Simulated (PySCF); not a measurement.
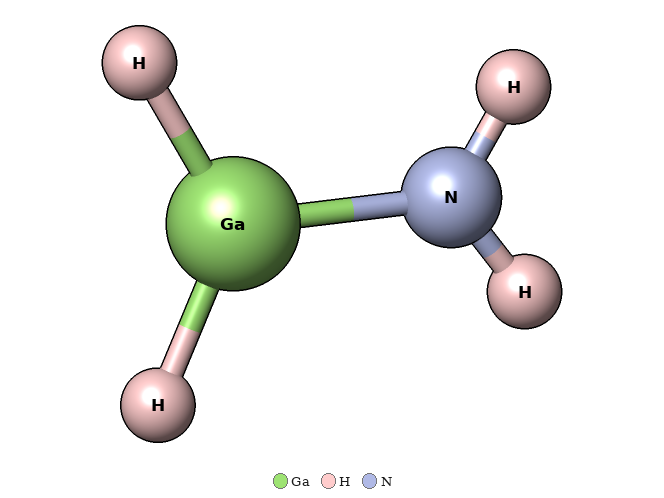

Computed geometry: PBE0-D4/def2-TZVP optimisation. No frequency run is at hand to confirm it as a minimum. Properties computed with CCSD(T)/CBS estimate, frozen core: MP2 correlation extrapolated from def2-TZVPP and def2-QZVPP, CCSD(T) minus MP2 from the smaller set (PySCF 2.14.0).

> Give the T1 diagnostic at this level.

0.014.
